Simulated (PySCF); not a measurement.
C5H2N2O2 (SMILES N#Cc1ocnc1C=O)

Input

```
{"job": {"kind": "nmr", "xc": "PBE0", "basis": "pcSseg-1", "pop": false}, "charge": 0, "multiplicity": 1}
N      0.478425     2.862830    -1.276558
C      0.067260     1.888810    -0.835631
C     -0.397912     0.678494    -0.300817
O     -1.721273     0.399162    -0.196304
C     -1.772980    -0.813547     0.340801
N     -0.616581    -1.338592     0.592299
C      0.295674    -0.409626     0.195162
C      1.763883    -0.612112     0.304458
O      2.405931    -0.424812     1.292053
H     -2.725084    -1.268836     0.527096
H      2.222657    -0.961771    -0.642561
```

Run with:

```sh
OMP_NUM_THREADS=1 python ens_run.py task.json out
```

Geometry: GFN2-xTB.

All numbers below come from PBE0/pcSseg-1, SCF density, gas phase, non-relativistic (PySCF).

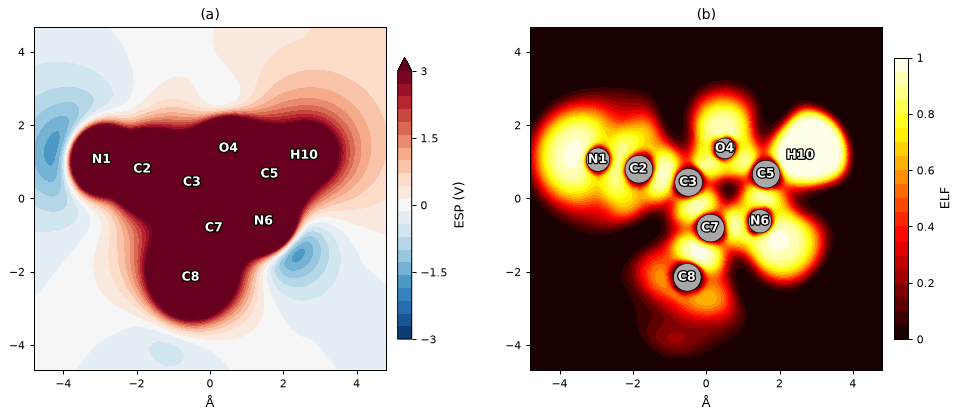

Figure 1. (a) molecular electrostatic potential; (b) ELF on the plane of atoms C2, C3 and C7. Grey discs cover the atomic cores in the ELF map.

> What do the fields say about this system?

The plane passes through N, C, O and H nuclei. C–N (1.15 Å): the ELF peaks at about 0.85 between the atoms; a short, multiple covalent bond. C–C (1.38 Å): the ELF peaks at about 0.95 between the atoms: localised, covalent bonding. C–H (1.07 Å): the ELF climbs to about 1 towards the hydrogen, as it does in any bond to H: an ordinary covalent bond to hydrogen. C–N (1.29 Å): the ELF peaks at about 0.90 between the atoms (localised, covalent bonding). C–O (1.33 Å): the ELF peaks at about 0.90 between the atoms; a shared but strongly polarised pair. The ELF also peaks beside N6, N1 and O4, away from the bonds: lone-pair regions. In this plane, outside the dense part of the molecule, the potential is most negative (−1.7 V) near N1.

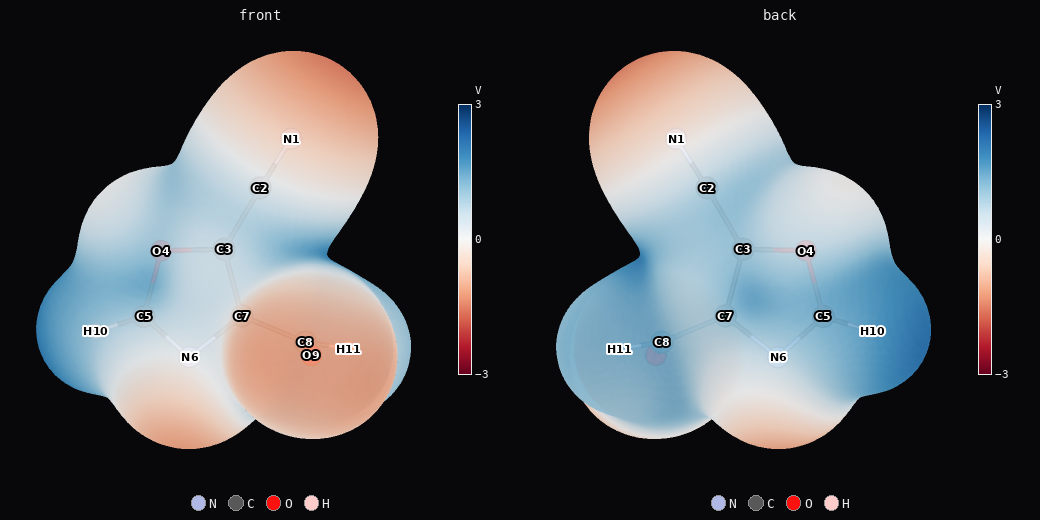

Figure 2. The electrostatic potential painted on the density surface at 0.002 e/bohr³, seen from the front and from behind; the colour scale runs from red (negative) to blue (positive).

> Describe the electrostatic potential map.

The most negative region (about −1.4 V) lies over N1, the most positive (about +2.1 V) over H10. N1 is a likely acceptor of a hydrogen bond.

Run time: the PBE0/pcSseg-1 NMR shielding run behind this (11 atoms in its input) needed 20 s (wall time) on one thread of Intel Xeon Platinum 8581C, with a peak memory of 0.75 GiB. The host was shared, so the time is rough.
